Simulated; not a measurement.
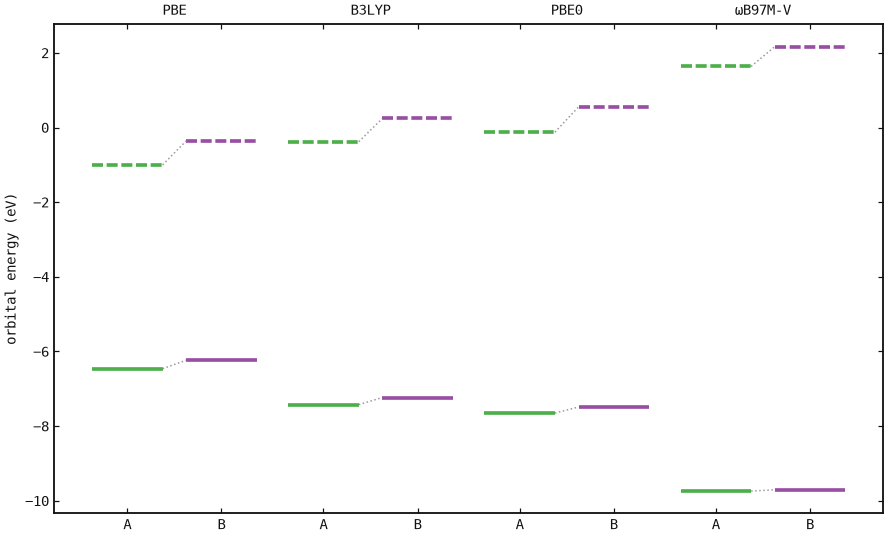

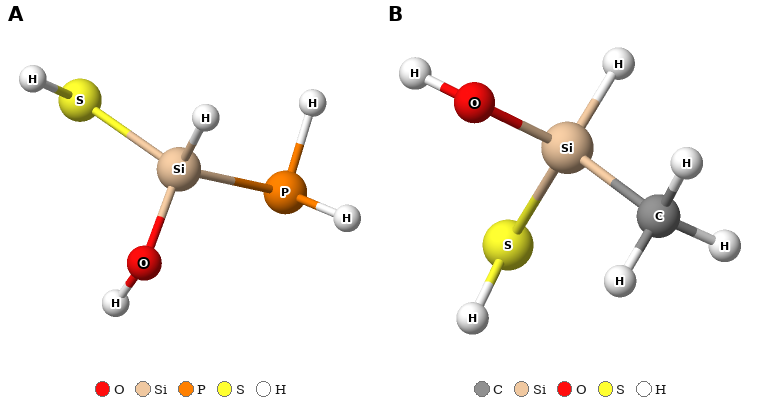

One change: A, SiPH₅SO (SMILES O[Si@@H](P)S), becomes B, CH₆OSSi (SMILES C[Si@H](O)S). PH₂ on Si is replaced by CH₃. HOMO (solid) and LUMO (dashed) computed in def2-TZVPP at PBE0-D4/def2-TZVP geometries, both minima by their frequencies, gas phase. Empty levels above zero depend strongly on the basis.

> What does the change do to HOMO and LUMO?

PBE: the HOMO rises by 0.23 eV, the LUMO rises by 0.64 eV, and the separation goes from 5.46 to 5.88 eV. B3LYP: the HOMO rises by 0.19 eV, the LUMO rises by 0.62 eV, and the separation goes from 7.04 to 7.48 eV. PBE0: the HOMO rises by 0.16 eV, the LUMO rises by 0.68 eV, and the separation goes from 7.53 to 8.04 eV. ωB97M-V: the HOMO rises by 0.04 eV, the LUMO rises by 0.53 eV, and the separation goes from 11.38 to 11.87 eV.

> Do the functionals agree on the effect?

They agree on the direction for both levels; the HOMO shift lies between 0.04 and 0.23 eV and the LUMO shift between 0.53 and 0.68 eV, while the separations themselves differ by up to 6.0 eV between functionals.
